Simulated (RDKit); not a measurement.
# CH2Br2 (dibromomethane): levels of theory compared

We compute a comparison of 3 runs (MMFF94, UFF, extended Hückel) of CH2Br2 (dibromomethane). The job is set up through a Python script.

Program for the calculation: RDKit 2026.09.1.

## (1) The molecule

The species is CH2Br2 (5 atoms), meant as a singlet with charge 0. SMILES: `BrCBr`. The coordinates come from a PBE0-D4/def2-TZVP relaxation.

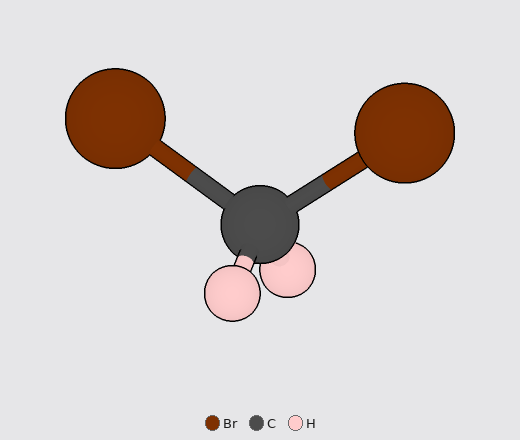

Viewed from a chosen angle; bromine brown, carbon dark grey, hydrogen pink.

## (2) A single-point energy at MMFF94 (run 1)

mol.xyz

```xyz
5

Br    -0.582370    -0.873340     1.500320
C     -0.105050     0.124070    -0.071970
Br     1.613500    -0.344140    -0.794330
H     -0.075830     1.173320     0.198040
H     -0.850250    -0.079900    -0.832070
```

run.py

```python
# MMFF94 energy with RDKit
import json
import numpy as np
from rdkit import Chem
from rdkit.Chem import AllChem
from rdkit.Chem import rdDetermineBonds

molecule = Chem.MolFromXYZFile("mol.xyz")
rdDetermineBonds.DetermineBonds(molecule, charge=0)
print("perceived SMILES:", Chem.MolToSmiles(Chem.RemoveHs(molecule)))
symbols = [a.GetSymbol() for a in molecule.GetAtoms()]
start = molecule.GetConformer().GetPositions().copy()

props = AllChem.MMFFGetMoleculeProperties(molecule, mmffVariant="MMFF94")
ff = AllChem.MMFFGetMoleculeForceField(molecule, props)
e = ff.CalcEnergy()
g = np.array(ff.CalcGrad()).reshape(-1, 3)
print(f"MMFF94 energy {e:.5f} kcal/mol, gradient norm {np.linalg.norm(g):.4f} kcal/mol/angstrom")
print("atom  type  charge   gradient")
for i, a in enumerate(symbols):
    print(f"{a:<2}{i + 1:<3} {props.GetMMFFAtomType(i):4d} {props.GetMMFFPartialCharge(i):8.4f}  " + " ".join(f"{c:9.4f}" for c in g[i]))
names = ["Bond", "Angle", "StretchBend", "Oop", "Torsion", "VdW", "Ele"]
terms = []
for name in names:
    for other in names:
        getattr(props, f"SetMMFF{other}Term")(other == name)
    terms.append(AllChem.MMFFGetMoleculeForceField(molecule, props).CalcEnergy())
    print(f"{name:<12} {terms[-1]:11.5f} kcal/mol")
json.dump(dict(symbols=symbols, start=start.tolist(), energy=e, gradient=g.tolist(), charges_other=[props.GetMMFFPartialCharge(i) for i in range(len(symbols))], atom_types=[str(props.GetMMFFAtomType(i)) for i in range(len(symbols))], energy_term_names=names, energy_terms=terms), open("results.json", "w"))
```

Started as:

```bash
python run.py
```

The log of the run:

```text
perceived SMILES: BrCBr
MMFF94 energy 0.38378 kcal/mol, gradient norm 11.2129 kcal/mol/angstrom
atom  type  charge   gradient
Br1     13  -0.2300     0.9137    2.7045   -3.9767
C 2      1   0.4600    -2.1939    2.6145   -1.5349
Br3     13  -0.2300    -4.4317    1.4273    1.5953
H 4      5   0.0000     1.6069   -5.3935    0.2973
H 5      5   0.0000     4.1050   -1.3528    3.6191
Bond             0.33609 kcal/mol
Angle            0.37921 kcal/mol
StretchBend     -0.33151 kcal/mol
Oop              0.00000 kcal/mol
Torsion          0.00000 kcal/mol
VdW              0.00000 kcal/mol
Ele              0.00000 kcal/mol
```

It took 0.2 s on 1 thread of Arm Neoverse V1, shared host.

## (3) The energy at UFF (run 2)

mol.xyz is that of step 2.

job.py

```python
# UFF energy with RDKit
import json
import numpy as np
from rdkit import Chem
from rdkit.Chem import AllChem
from rdkit.Chem import rdDetermineBonds

mol = Chem.MolFromXYZFile("mol.xyz")
rdDetermineBonds.DetermineBonds(mol, charge=0)
print("perceived SMILES:", Chem.MolToSmiles(Chem.RemoveHs(mol)))
symbols = [a.GetSymbol() for a in mol.GetAtoms()]
start = mol.GetConformer().GetPositions().copy()

ff = AllChem.UFFGetMoleculeForceField(mol)
e = ff.CalcEnergy()
g = np.array(ff.CalcGrad()).reshape(-1, 3)
print(f"UFF energy {e:.5f} kcal/mol, gradient norm {np.linalg.norm(g):.4f} kcal/mol/angstrom")
json.dump(dict(symbols=symbols, start=start.tolist(), energy=e, gradient=g.tolist()), open("results.json", "w"))
```

Started as:

```bash
python job.py
```

The log of the run:

```text
perceived SMILES: BrCBr
UFF energy 1.21253 kcal/mol, gradient norm 29.8867 kcal/mol/angstrom
```

Wall time 0.2 s (1 thread of Arm Neoverse V1, shared host).

## (4) Energy and one-electron properties at extended Hückel (run 3)

mol.xyz is that of step 3.

job.py

```python
import json
import numpy as np
from rdkit import Chem
from rdkit.Chem import AllChem
from rdkit.Chem import rdDetermineBonds
from rdkit.Chem import rdEHTTools

mol = Chem.MolFromXYZFile("mol.xyz")
symbols = [a.GetSymbol() for a in mol.GetAtoms()]
start = mol.GetConformer().GetPositions().copy()

ok, res = rdEHTTools.RunMol(mol, keepOverlapAndHamiltonianMatrices=True)
if not ok:
    raise RuntimeError("the extended Hueckel run failed")
eps = np.array(res.GetOrbitalEnergies())
nel = res.numElectrons
homo = (nel + 1) // 2 - 1
print(f"{res.numOrbitals} orbitals, {nel} valence electrons, sum of one-electron energies {res.totalEnergy:.4f} eV")
for i in range(max(0, homo - 5), min(len(eps), homo + 4)):
    print(f"{i + 1:4d} {eps[i]:10.4f} eV", "(HOMO)" if i == homo else "(LUMO)" if i == homo + 1 else "")
q = np.array(res.GetAtomicCharges())
print("Mulliken charges:", " ".join(f"{a}{i + 1}={c:+.3f}" for i, (a, c) in enumerate(zip(symbols, q))))
op = res.GetReducedOverlapPopulationMatrix()
pairs = [(k, i, op[i * (i + 1) // 2 + k]) for i in range(len(symbols)) for k in range(i) if abs(op[i * (i + 1) // 2 + k]) > 0.1]
print("reduced overlap populations above 0.1")
for k, i, p in pairs:
    print(f"  {symbols[k]}{k + 1}-{symbols[i]}{i + 1} {p:7.3f}")
json.dump(dict(symbols=symbols, start=start.tolist(), energy=res.totalEnergy * 23.060548, homo=eps[homo], lumo=eps[homo + 1] if homo + 1 < len(eps) else None, orbital_energies=eps.round(4).tolist(), charges_mulliken=q.tolist(), bond_orders=[[k + 1, i + 1, round(p, 4)] for k, i, p in pairs], nel=nel), open("results.json", "w"))
```

Started as:

```bash
python job.py
```

The log of the run:

```text
14 orbitals, 20 valence electrons, sum of one-electron energies -329.6414 eV
   5   -14.9161 eV
   6   -14.3347 eV
   7   -12.9454 eV
   8   -12.8530 eV
   9   -12.5281 eV
  10   -12.4399 eV (HOMO)
  11    -0.1545 eV (LUMO)
  12     0.1569 eV
  13     6.1251 eV
Mulliken charges: Br1=-0.135 C2=+0.247 Br3=-0.134 H4=+0.011 H5=+0.011
reduced overlap populations above 0.1
  Br1-C2   0.629
  C2-Br3   0.629
  C2-H4   0.805
  C2-H5   0.805
```

Run time: 0.2 s. Hardware: 1 thread of Arm Neoverse V1, shared host.

Atomic charges (e):

```tsv
atom	Mulliken
Br1	-0.135
C2	+0.247
Br3	-0.134
H4	+0.011
H5	+0.011
```

## (5) The series

```tsv
run	level	task	energy (Eh)	largest force (eV/Å)	wall time
1	MMFF94	energy	0.000612	0.244	0.2 s
2	UFF	energy	0.001932	0.771	0.2 s
3	extended Hückel	properties	-12.114097	–	0.2 s
```

## (6) Summary of results

| quantity | value |
| --- | --- |
| run 3: sum of orbital energies | -12.11410 Eh |
| run 3: HOMO energy | -12.44 eV |
| run 3: LUMO energy | -0.15 eV |
| run 3: HOMO–LUMO gap | 12.29 eV |

Force-field and semi-empirical energies have zeros of their own, so their totals don't compare. All runs together took 0.6 s, the longest 0.2 s.
